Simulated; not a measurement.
**AlTlS2 (I-III-VI2 or I-V-VI2 ordering on rocksalt lattice): the dielectric function from several functionals**

How does AlTlS2 (I-III-VI2 or I-V-VI2 ordering on rocksalt lattice) absorb light if electrons and holes don't interact? Plan: optics with PBE on 6×6×4; optics with r2SCAN on 6×6×4; optics with LDA on 6×6×4.

Program: an electronic-structure code. Level of theory: plane waves, PAW; no local fields, no excitons. These are calculated values, not measurements.

1 further run of the same task is left out (it didn't finish).

## (1) Starting point

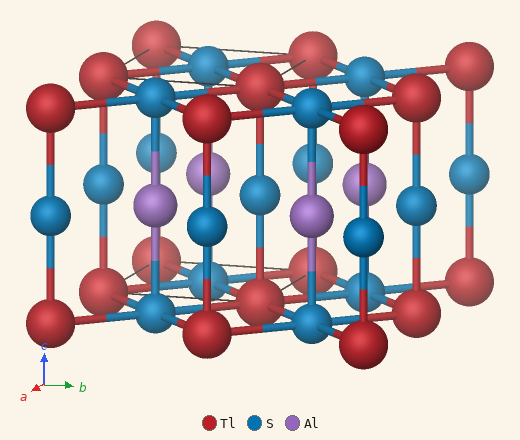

Start, viewed slightly off an axis; thallium red, sulfur blue, aluminium purple. 2×2×1 cells are drawn. Atoms on the faces are drawn again on the opposite ones.

Coordinates:

```cif
data_structure
_symmetry_space_group_name_H-M 'P 1'
_symmetry_Int_Tables_number 1
_cell_length_a 4.0046
_cell_length_b 4.0046
_cell_length_c 5.3292
_cell_angle_alpha 90.000
_cell_angle_beta 90.000
_cell_angle_gamma 90.000
_cell_volume 85.46
loop_
_atom_site_label
_atom_site_type_symbol
_atom_site_fract_x
_atom_site_fract_y
_atom_site_fract_z
_atom_site_occupancy
Tl1 Tl 0.00000 0.00000 0.00000 1
S1 S 0.00000 0.00000 0.50000 1
Al1 Al 0.50000 0.50000 0.50000 1
S2 S 0.50000 0.50000 0.00000 1
```

The cell was relaxed beforehand with r2SCAN; those runs aren't shown. No run includes spin-orbit coupling, which matters for Tl.

## (2) Optics, PBE

input.yaml reads:

```yaml
crystal:
  lattice:
    - [4.0045938007, 0.0, 0.0]
    - [0.0, 4.0045938007, 0.0]
    - [0.0, 0.0, 5.3291993313]
  atoms:
    - { symbol: Tl, position: [0.0, 0.0, 0.0] }
    - { symbol: S, position: [0.0, 0.0, 0.5] }
    - { symbol: Al, position: [0.5, 0.5, 0.5] }
    - { symbol: S, position: [0.5, 0.5, 0.0] }
kpoints:
  mp_grid: { grid: [6, 6, 4] }
hamiltonian:
  xc: pbe
scf:
  occupations: { method: fermi_dirac, width: 0.02 }
output:
  optics: { e_range: [0, 12], de: 0.05, sigma: 0.1, bands: auto }
```

Command:

```sh
> dft run input.yaml --threads 4 --pin off --max-ram 3686MiB --backend cpu --events-out ev --progress --plain --runs-dir out
```

What it wrote:

```text
Warning: RAYON_NUM_THREADS=4 ignored (pool sized by the plan → 4); use --threads N
Engine: dft, aarch64-unknown-linux-gnu
Pseudopotentials: kind: paw
Pseudopotential: Tl, paw, valence charge 13, recommended cutoff 420 eV (normal), Tl.paw
Pseudopotential: S, paw, valence charge 6, recommended cutoff 420 eV (normal), S.paw
Pseudopotential: Al, paw, valence charge 3, recommended cutoff 420 eV (normal), Al.paw
Functional definition: PBE
  parameter kappa = 0.804
  parameter beta = 0.06672455060314922
  exchange = pbe_x(kappa = kappa, mu = beta*pi^2/3)
  correlation = pbe_c(beta = beta)
Crystal: 4 atoms, lattice volume = 85.463 Å³
Basis set: ecut = 420 eV, 1641 PW (Γ)
Bands: 18, of which v1, the nominal top of the filled ones, is band 14 counted from 1 (13 counted from 0)
Symmetry: 16 space group operations
Space group: P4/mmm (ITA 123), of the structure as read, at distance tolerance 4.4e-5 Å
k-points: 30 of 144
Non-local potential: Tl, projectors of the file, l = 0: 2, l = 1: 2, l = 2: 2, l = 3: 1
Non-local potential: S, projectors of the file, l = 0: 2, l = 1: 2, l = 2: 2
Non-local potential: Al, projectors of the file, l = 0: 2, l = 1: 2, l = 2: 1
PAW form: soft (Blöchl's): semilocal exchange-correlation on the pseudo side does not see the compensation charge
PAW one-centre angular grid: Tl, 590 points (default); XC on 64 Gauss nodes
PAW one-centre angular grid: S, 110 points (default); XC on 64 Gauss nodes
PAW one-centre angular grid: Al, 110 points (default); XC on 64 Gauss nodes
Initial density: superposition of atomic densities (neutral atoms: chi_scale 0, normalization atom), corrected by the library's trained network
Initial wavefunctions: pseudopotential atomic-orbital guess
Functional: x = pbe(κ = 0.804, μ = 0.2195149727645171), c = pbe(β = 0.06672455060314922)
SCF iter   1: F=—  HF=-13786.670097 eV  |F-HF|=—  |Δ(HF+E_count)|=         —  Δρ=2.21e-3  dr2=5.59e-3  ethr=1.77e-3  ⟨swp⟩=6.2  Hψ=2939  notcnv=0
preconditioner: auto → Resta (q_TF=auto, 2.265 Å⁻¹)  ε∞=5.0  [insulator: Δε(μ)=0.093 eV  Ē_g=10.676 eV  σ=0.020 eV  W_gap=0.82  n_scr=18 (ndim 8)  ℏωp=21.3 eV  f_vac=0.000  D(μ)=0.98/eV (n_scr^D=2)  ε∞_Penn≈5.0]
SCF iter   2: F=—  HF=-13786.669188 eV  |F-HF|=—  |Δ(HF+E_count)|=   9.08e-4  Δρ=1.14e-3  dr2=8.56e-4  ethr=2.00e-5  ⟨swp⟩=2.2  Hψ=1171  notcnv=0  defer=3
SCF iter   3: F=—  HF=-13786.669146 eV  |F-HF|=—  |Δ(HF+E_count)|=   4.23e-5  Δρ=3.04e-4  dr2=8.04e-5  ethr=3.06e-6  ⟨swp⟩=2.7  Hψ=885  notcnv=0  defer=3
SCF iter   4: F=—  HF=-13786.669149 eV  |F-HF|=—  |Δ(HF+E_count)|=   3.22e-6  Δρ=5.40e-5  dr2=2.57e-6  ethr=2.87e-7  ⟨swp⟩=2.2  Hψ=882  notcnv=0  defer=3
SCF iter   5: F=—  HF=-13786.669146 eV  |F-HF|=—  |Δ(HF+E_count)|=   3.30e-6  Δρ=1.61e-5  dr2=2.92e-7  ethr=9.19e-9  ⟨swp⟩=2.1  Hψ=741  notcnv=0  defer=3
SCF iter   6: F=—  HF=-13786.669146 eV  |F-HF|=—  |Δ(HF+E_count)|=   1.18e-7  Δρ=3.46e-6  dr2=1.20e-8  ethr=1.04e-9  ⟨swp⟩=2.2  Hψ=781  notcnv=0  defer=3
SCF iter   7: F=—  HF=-13786.669146 eV  |F-HF|=—  |Δ(HF+E_count)|=   6.52e-9  Δρ=9.43e-7  dr2=8.34e-10  ethr=4.29e-11  ⟨swp⟩=2.0  Hψ=927  notcnv=0  defer=3
SCF iter   8: F=—  HF=-13786.669146 eV  |F-HF|=—  |Δ(HF+E_count)|=  5.35e-10  Δρ=1.67e-7  dr2=2.11e-11  ethr=2.98e-12  ⟨swp⟩=2.0  Hψ=812  notcnv=0  defer=3
SCF iter   9: F=-13786.669146 eV  HF=-13786.669146 eV  |F-HF|=1.09e-11  |Δ(HF+E_count)|=  3.64e-12  Δρ=1.97e-8  dr2=5.04e-13  ethr=1.00e-12  ⟨swp⟩=3.5  Hψ=1260  notcnv=0
SCF 1 converged in 9 iterations: F = -13786.669146 eV  dr2 = 5.04e-13
NSCF: frozen V_eff on 30 k-points
Optics k sum: 0 of 30 k-points
[...]
output.optics: what the bands over the 69 summed would add to eps1, eps2 and the energy-loss function is held between a lower and an upper bound (6 Lanczos steps). eps1, eps2 and their loss function (loss_summed_bands) are given on every row as the summed bands alone make them. Along an axis, on a row where the two bounds hold the loss function to about 1 % of the greater of itself and 0.5 % of |1/eps|, its cell (loss_completed) is given, with the completed eps1 and eps2 that it is formed of (a cell that is left empty reads nan in the table and null in the record). The two bounds hold it so along every axis on all 240 rows up to 12.000 eV. The run works to bound the rows up to 27.656 eV and no higher ones: a peak of the loss function over that energy may be left empty with no warning. To have the run work for it, set output.optics.bands.spectra_wanted_up_to to a higher energy. perfect_screening_sum, loss_f_sum_n_eff and, beside carriers, perfect_screening_limit are those of loss_summed_bands: over the bounded function the two sums would run over rows that are not all bounded, and lack what the bands left out lay past the top of the energy grid. Bounded is said of the bands left out alone, which are those that the basis at basis.ecutwfc holds: it says nothing of that cutoff, of the k-point mesh, of what the sum inside its cells errs by (eps2_relative_error), of the factors of all_electron_strengths, nor of how far the SCF is converged. The bands left out are taken at the k-points, and what their mean over the points' cells stands off that by is in neither bound: the run's estimate of it, which the test of a row counts in, is 0.06 % of |eps| at the most among the values given; where the mean stood off by over 0.5 % the points' spread read 0.1 to 3 times that
SCF converged after 9 iterations
Free energy (F): -13786.669146 eV
Harris-Foulkes:  -13786.669146 eV  (|F-HF|=1.09e-11)
Internal energy: -13786.666923 eV  (E = F + TS)
E sigma→0 (E₀):  -13786.668034 eV
Entropy (-TS):   -0.002223 eV (-0.556 meV/atom)
Fermi energy:    8.226162 eV
--- Per-component energies (eV) ---
  E_band       = 9.023692
  E_kinetic    = 568.628660
  E_local      = -1352.013331  (includes V_loc(G=0)·N_el)
  E_nonlocal   = 385.788386
  E_hartree    = 519.895988
  E_xc         = -462.958533
  E_vxc        = -343.928542  (∫ρ·V_xc dr)
  E_paw        = -11833.777079  (= ΣΔE_a)
  E_vpaw       = -289.243512  (= ΣTr[D̂ρ^β])
  E_aug_tail   = 0.000035  (compensation charges beyond the density's cutoff)
  E_ewald      = -1612.231050
  E_smearing   = -0.002223  (= −TS)
  E_closure    = -0.000000  (closes the sum)
  Σ components = -13786.669146   (vs F -13786.669146, Δ=0.00e0)
--- Band table (eV; the first three rows and the last of 30) ---
  k-point 0: bands = ["-6.2314", "-5.2931", "-3.1538", "-3.0507", "-3.0388", "-3.0388", "-2.2040", "2.2104", "4.0049", "4.2205", "4.2205", "5.4057", "5.8103", "5.9276", "5.9276", "11.2729", "14.4104", "14.4104"]
  k-point 1: bands = ["-6.0012", "-5.3114", "-3.1532", "-3.0505", "-3.0482", "-3.0482", "-2.7493", "2.1072", "3.5896", "4.4561", "4.4561", "5.6628", "5.6628", "5.7225", "7.8679", "11.4380", "13.0714", "13.6481"]
  k-point 2: bands = ["-5.5949", "-5.4571", "-3.2925", "-3.1527", "-3.0576", "-3.0576", "-3.0503", "2.3320", "2.7219", "5.0389", "5.0389", "5.0493", "5.0493", "8.2754", "8.2973", "11.6645", "11.7222", "12.6291"]
  k-point 29: bands = ["-5.3157", "-4.8294", "-3.3575", "-3.1280", "-3.1280", "-2.8906", "-2.1002", "1.6983", "2.5913", "3.3505", "3.3505", "3.3734", "3.3734", "8.6964", "8.9127", "11.4876", "12.6947", "13.3254"]
```

It took 44 s on 4 threads of Arm Neoverse V1, shared host; peak memory 0.8 GiB.

optics.tsv begins:

```
# eps2_relative_error = 0.0024
# drude_weight_relative_error = 0.0500
# drude_damping_ev = 0e0
# drude_plasma_energy_squared_ev2(xx yy zz xy xz yz) = 24.377029 24.377029 60.573662 -0.000000 0.000000 -0.000000
# drude_plasma_energy_ev(xx yy zz) = 4.937310 4.937310 7.782908
# f_sum_n_eff(xx yy zz) = 25.715194 25.715194 25.983193 of n_electrons = 28.000000
# n_bands = 69
# n_bands_set_by = photon_energy
# valid_up_to_ev = 33.412104
```

The dielectric function from optics.tsv (yy equals xx), one row in 8 (narrow peaks fall between the rows):

```tsv
E (eV)	ε₂ xx	ε₂ zz	ε₁ xx	ε₁ zz
0.05	4.58	10.73	-9685.60	-24185.00
0.45	12.11	17.45	-138.17	-309.75
0.85	0.58	0.18	-28.88	-78.30
1.25	0.10	0.24	-6.76	-30.38
1.65	0.03	0.12	2.33	-11.94
2.05	0.60	0.72	9.37	-0.47
2.45	7.49	10.68	15.75	8.13
2.85	16.02	16.27	12.38	4.11
3.25	17.07	11.92	2.62	-2.40
3.65	12.56	9.29	2.72	-3.45
4.05	12.35	7.32	0.54	-2.90
4.45	9.98	5.54	-0.43	-1.34
4.85	9.92	5.93	-0.67	-0.27
5.25	9.52	7.67	-2.11	0.23
5.65	7.53	6.92	-3.04	-1.81
6.05	5.87	5.55	-3.05	-1.91
6.45	4.51	4.68	-2.48	-1.76
6.85	4.35	3.92	-1.50	-0.49
7.25	4.54	8.07	-1.66	-0.09
7.65	3.95	5.60	-1.38	-3.46
8.05	3.82	3.54	-1.77	-3.21
8.45	3.57	3.17	-2.24	-2.50
8.85	2.53	2.87	-1.96	-2.44
9.25	2.28	2.50	-1.32	-2.50
9.65	2.60	1.97	-1.43	-2.33
10.05	2.29	1.51	-1.68	-2.23
10.45	1.65	1.01	-1.62	-1.76
10.85	1.33	0.88	-1.32	-1.38
11.25	1.22	0.77	-1.00	-1.02
11.65	1.18	0.83	-0.93	-0.88
```

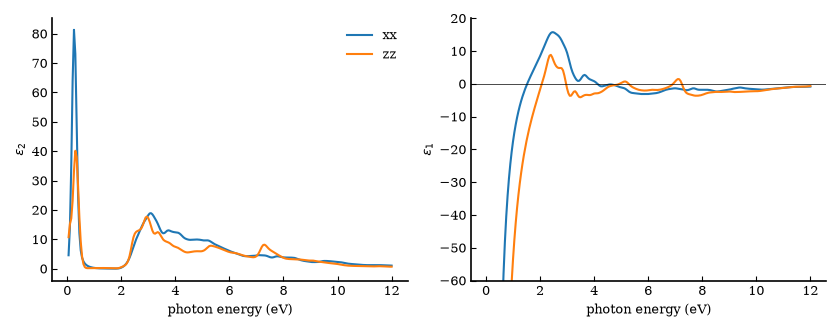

ε₂ and ε₁ against photon energy, from the bands summed. The free carriers drive ε₁ far below the frame at low energy.

Tallest peaks of ε₂ (mean of the periodic axes): 65.3 at 0.25 eV, 17.9 at 3.00 eV, 11.7 at 3.75 eV.

## (3) Optics, r2SCAN

input.yaml, as its differences from that of step 2:

```diff
@@ -13,3 +13,3 @@
 hamiltonian:
-  xc: pbe
+  xc: r2scan
 scf:
```

Command:

```sh
> dft run input.yaml --threads 4 --pin off --max-ram 3686MiB --backend cpu --events-out ev --progress --plain --runs-dir out
```

What it wrote:

```text
Warning: RAYON_NUM_THREADS=4 ignored (pool sized by the plan → 4); use --threads N
[... 2 set-up lines as earlier in the session ...]
Pseudopotential: Tl, paw, valence charge 13, recommended cutoff 500 eV (meta_gga), Tl.paw
Pseudopotential: S, paw, valence charge 6, recommended cutoff 500 eV (meta_gga), S.paw
Pseudopotential: Al, paw, valence charge 3, recommended cutoff 500 eV (meta_gga), Al.paw
Functional definition: r2SCAN
  parameter k0 = 0.174
  parameter k1 = 0.065
  parameter a1 = 4.9479
  exchange = r2scan_x(k0 = k0, k1 = k1, a1 = a1)
  correlation = r2scan_c
Crystal: 4 atoms, lattice volume = 85.463 Å³
Basis set: ecut = 500 eV, 2163 PW (Γ), exchange–correlation on 120×120×160 points (64 copies of the dense FFT grid, shifted against one another)
Bands: 18, of which v1, the nominal top of the filled ones, is band 14 counted from 1 (13 counted from 0)
[... 2 set-up lines as earlier in the session ...]
k-points: 30 of 144
[... 4 set-up lines as earlier in the session ...]
PAW frozen core: Tl, regenerated for the run's functional (the file was generated under x = pbe(κ = 0.804, μ = 0.2195149727645171), c = pbe(β = 0.06672455060314922))
PAW frozen core: S, regenerated for the run's functional (the file was generated under x = pbe(κ = 0.804, μ = 0.2195149727645171), c = pbe(β = 0.06672455060314922))
PAW frozen core: Al, regenerated for the run's functional (the file was generated under x = pbe(κ = 0.804, μ = 0.2195149727645171), c = pbe(β = 0.06672455060314922))
PAW one-centre angular grid: Tl, 590 points (default); XC on 160 Gauss nodes
PAW one-centre angular grid: S, 302 points (default); XC on 160 Gauss nodes
PAW one-centre angular grid: Al, 302 points (default); XC on 160 Gauss nodes
[... 2 set-up lines as earlier in the session ...]
Functional: x = r2scan, c = r2scan; τ floored in thin density (d = 2e-4 eV/Å³)
SCF iter   1: F=—  HF=-13811.768349 eV  |F-HF|=—  |Δ(HF+E_count)|=         —  Δρ=7.24e-3  dr2=4.90e-2  dr2_τ=1.72e-2  ethr=1.77e-3  ⟨swp⟩=6.5  Hψ=2991  notcnv=0
preconditioner: auto → Kerker (q_TF=auto, 2.265 Å⁻¹)  [metal: Δε(μ)=0.015 eV  Ē_g=11.426 eV  σ=0.020 eV  W_gap=0.18  n_scr=18 (ndim 8)  ℏωp=21.3 eV  f_vac=0.000  D(μ)=3.39/eV (n_scr^D=28)]
SCF iter   2: F=—  HF=-13811.797423 eV  |F-HF|=—  |Δ(HF+E_count)|=   2.91e-2  Δρ=3.80e-3  dr2=1.47e-2  dr2_τ=4.53e-4  ethr=1.75e-4  ⟨swp⟩=2.9  Hψ=1259  notcnv=0  defer=9
SCF iter   3: F=—  HF=-13811.794687 eV  |F-HF|=—  |Δ(HF+E_count)|=   2.74e-3  Δρ=8.58e-4  dr2=9.59e-4  dr2_τ=6.13e-5  ethr=5.26e-5  ⟨swp⟩=3.0  Hψ=1004  notcnv=0  defer=9
SCF iter   4: F=—  HF=-13811.794584 eV  |F-HF|=—  |Δ(HF+E_count)|=   1.02e-4  Δρ=1.95e-4  dr2=6.57e-5  dr2_τ=2.67e-6  ethr=3.42e-6  ⟨swp⟩=2.6  Hψ=761  notcnv=0  defer=9
SCF iter   5: F=—  HF=-13811.794583 eV  |F-HF|=—  |Δ(HF+E_count)|=   1.32e-6  Δρ=4.70e-5  dr2=2.72e-6  dr2_τ=1.88e-7  ethr=2.34e-7  ⟨swp⟩=2.0  Hψ=708  notcnv=0  defer=9
SCF iter   6: F=—  HF=-13811.794585 eV  |F-HF|=—  |Δ(HF+E_count)|=   1.76e-6  Δρ=1.37e-5  dr2=2.95e-7  dr2_τ=5.42e-9  ethr=9.71e-9  ⟨swp⟩=2.2  Hψ=811  notcnv=0  defer=9
SCF iter   7: F=—  HF=-13811.794585 eV  |F-HF|=—  |Δ(HF+E_count)|=   3.86e-8  Δρ=3.45e-6  dr2=2.13e-8  dr2_τ=4.75e-10  ethr=1.05e-9  ⟨swp⟩=2.7  Hψ=962  notcnv=0  defer=9
SCF iter   8: F=—  HF=-13811.794585 eV  |F-HF|=—  |Δ(HF+E_count)|=   1.50e-9  Δρ=1.10e-6  dr2=1.13e-9  dr2_τ=2.01e-10  ethr=7.60e-11  ⟨swp⟩=2.9  Hψ=960  notcnv=0  defer=9
SCF iter   9: F=—  HF=-13811.794585 eV  |F-HF|=—  |Δ(HF+E_count)|=  2.11e-10  Δρ=3.44e-7  dr2=1.44e-10  dr2_τ=5.95e-12  ethr=4.02e-12  ⟨swp⟩=2.1  Hψ=881  notcnv=0  defer=9
SCF iter  10: F=-13811.794585 eV  HF=-13811.794585 eV  |F-HF|=1.82e-12  |Δ(HF+E_count)|=  3.64e-11  Δρ=7.76e-8  dr2=5.50e-12  dr2_τ=8.35e-13  ethr=1.00e-12  ⟨swp⟩=3.0  Hψ=1838  notcnv=0
SCF 1 converged in 10 iterations: F = -13811.794585 eV  dr2 = 5.50e-12
NSCF: frozen V_eff on 30 k-points
Optics k sum: 0 of 30 k-points
[...]
output.optics: what the bands over the 69 summed would add to eps1, eps2 and the energy-loss function is held between a lower and an upper bound (7 Lanczos steps). eps1, eps2 and their loss function (loss_summed_bands) are given on every row as the summed bands alone make them. Along an axis, on a row where the two bounds hold the loss function to about 1 % of the greater of itself and 0.5 % of |1/eps|, its cell (loss_completed) is given, with the completed eps1 and eps2 that it is formed of (a cell that is left empty reads nan in the table and null in the record). The two bounds hold it so along every axis on all 240 rows up to 12.000 eV. The run works to bound the rows up to 27.656 eV and no higher ones: a peak of the loss function over that energy may be left empty with no warning. To have the run work for it, set output.optics.bands.spectra_wanted_up_to to a higher energy. perfect_screening_sum, loss_f_sum_n_eff and, beside carriers, perfect_screening_limit are those of loss_summed_bands: over the bounded function the two sums would run over rows that are not all bounded, and lack what the bands left out lay past the top of the energy grid. Bounded is said of the bands left out alone, which are those that the basis at basis.ecutwfc holds: it says nothing of that cutoff, of the k-point mesh, of what the sum inside its cells errs by (eps2_relative_error), of the factors of all_electron_strengths, nor of how far the SCF is converged. The bands left out are taken at the k-points, and what their mean over the points' cells stands off that by is in neither bound: the run's estimate of it, which the test of a row counts in, is 0.13 % of |eps| at the most among the values given; where the mean stood off by over 0.5 % the points' spread read 0.1 to 3 times that
SCF converged after 10 iterations
Free energy (F): -13811.794585 eV
Harris-Foulkes:  -13811.794585 eV  (|F-HF|=1.82e-12)
Internal energy: -13811.790495 eV  (E = F + TS)
E sigma→0 (E₀):  -13811.792540 eV
Entropy (-TS):   -0.004090 eV (-1.023 meV/atom)
Fermi energy:    8.257857 eV
--- Per-component energies (eV) ---
  E_band       = -2.706119
  E_kinetic    = 569.490467
  E_local      = -1355.810907  (includes V_loc(G=0)·N_el)
  E_nonlocal   = 384.904123
  E_hartree    = 523.641884
  E_xc         = -436.701976
  E_vxc        = -374.036129  (∫ρ·V_xc dr)
  E_paw        = -11885.843173  (= ΣΔE_a)
  E_vpaw       = -296.477896  (= ΣTr[D̂ρ^β])
  E_aug_tail   = 0.000019  (compensation charges beyond the density's cutoff)
  E_vtau       = 21.940395  (kinetic-family band-sum trace: ∫τ·v_τ [+ j·A + Jᵃ·Aᵃ] dr)
  E_ewald      = -1612.231050
  E_core_change = 0.760119  (= ΣΔE_core)
  E_smearing   = -0.004090  (= −TS)
  E_closure    = -0.000000  (closes the sum)
  Σ components = -13811.794585   (vs F -13811.794585, Δ=0.00e0)
--- Band table (eV; the first three rows and the last of 30) ---
  k-point 0: bands = ["-7.0209", "-6.0114", "-3.6700", "-3.5649", "-3.5557", "-3.5557", "-2.7109", "1.8607", "3.9009", "3.9009", "3.9277", "5.1107", "5.6631", "5.6631", "5.9094", "11.5054", "14.7506", "14.7506"]
  k-point 1: bands = ["-6.7797", "-6.0407", "-3.6695", "-3.5659", "-3.5659", "-3.5647", "-3.2769", "1.8180", "3.3808", "4.1440", "4.1440", "5.3928", "5.3928", "5.6332", "7.9254", "11.6782", "13.3318", "13.9622"]
  k-point 2: bands = ["-6.3060", "-6.2600", "-3.8298", "-3.6689", "-3.5761", "-3.5761", "-3.5645", "2.1237", "2.4192", "4.6918", "4.6918", "4.8162", "4.8162", "8.2515", "8.3751", "11.9163", "11.9476", "12.9724"]
  k-point 29: bands = ["-6.0245", "-5.6016", "-3.8972", "-3.6454", "-3.6454", "-3.4106", "-2.5976", "1.4506", "2.2428", "2.9943", "2.9943", "3.1098", "3.1098", "8.7439", "8.8973", "11.6633", "12.9948", "13.6556"]
```

Run time: 62 s. Hardware: 4 threads of Arm Neoverse V1, shared host; peak memory 0.99 GiB.

From the head of optics.tsv:

```
# eps2_relative_error = 0.0029
# drude_weight_relative_error = 0.0500
# drude_damping_ev = 0e0
# drude_plasma_energy_squared_ev2(xx yy zz xy xz yz) = 24.794461 24.794461 62.847889 -0.000000 0.000000 -0.000000
# drude_plasma_energy_ev(xx yy zz) = 4.979404 4.979404 7.927666
# f_sum_n_eff(xx yy zz) = 27.074195 27.074195 27.319284 of n_electrons = 28.000000
# n_bands = 69
# n_bands_set_by = photon_energy
# valid_up_to_ev = 35.027590
```

The dielectric function from optics.tsv (yy equals xx), one row in 15 (narrow peaks fall between the rows):

```
E (eV)  ε₂ xx  ε₂ zz     ε₁ xx      ε₁ zz
  0.05   1.60  10.60  -9877.90  -25093.00
  0.80   1.61   0.47    -36.64     -95.36
  1.55   0.06   0.15     -1.53     -18.30
  2.30   0.83   0.74      9.49       0.50
  3.05  13.58  10.75     11.54       4.56
  3.80  11.00   9.99      1.57      -2.97
  4.55  11.00   5.93      0.16      -1.66
  5.30   9.48   5.78     -0.31       0.27
  6.05   7.22   6.44     -2.77      -1.56
  6.80   4.57   4.71     -2.39      -1.48
  7.55   4.23   4.08     -1.03       1.15
  8.30   3.91   4.75     -1.15      -3.08
  9.05   3.26   3.02     -2.00      -2.23
  9.80   2.21   2.62     -1.04      -2.21
 10.55   2.34   1.73     -1.48      -2.02
 11.30   1.43   0.95     -1.34      -1.40
```

Tallest peaks of ε₂ (mean of the periodic axes): 51.6 at 0.35 eV, 15.4 at 3.35 eV, 10.3 at 4.35 eV.

(Part 1 of 2 ends here.)
